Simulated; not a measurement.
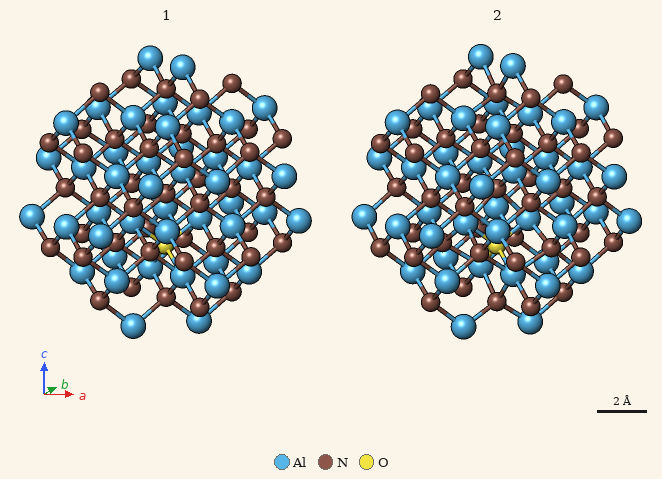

Two geometries of a defect cell of composition Al$_{32}$N$_{32}$O (cell charge −2), drawn at one scale. One is the start of a relaxation, the other its converged end. A ball-and-stick model of the atoms within 5.8 Å of the atom that moves most (axes of the cell of the calculation (origin shifted)), seen slightly off an axis.

All numbers below come from DFT, PBEsol, PAW, plane waves. (plane-wave cutoff 420 eV; k-point mesh 1 × 1 × 1; mesh shifted by (0.25, 0.25, 0.25); no spin polarisation; atoms relaxed in a fixed cell; force threshold 0.03 eV/Å; at most 80 steps)

Q: Which one is relaxed?

A: Structure 2 is the relaxed one. The atom that moves furthest is an N atom (0.22 Å along +c). Largest moves by element: N 0.22 Å, Al 0.14 Å, O 0.04 Å. The lattice vectors keep their values. Some distances before and after: Al–O 1.928 → 1.787 Å, Al–N 1.948 → 1.823 Å, Al–N 1.861 → 1.983 Å, Al–O 1.898 → 1.787 Å. Bond angles that change, for instance: Al–N–Al 111.4° → 94.7°, Al–N–Al 109.5° → 94.7°, Al–N–Al 108.6° → 94.8°. The energy falls by 4.492 eV per cell of the calculation in 4 geometry steps. Largest force component: 5.4 eV/Å at the start, 0.014 eV/Å at the end.

Limits of the set-up: the cell is charged, on a uniform background, and energies carry no finite-size correction.

Run time: the PBEsol relaxation behind this (65 atoms in its input) took 27 s of wall time on 7 threads of Arm Neoverse V2. Command: `dft run in.yaml --threads 7 --pin off --max-ram 13300MiB --runs-dir r --events-out ev --progress --plain`. The host was shared, so the time is rough. The program was a development build.
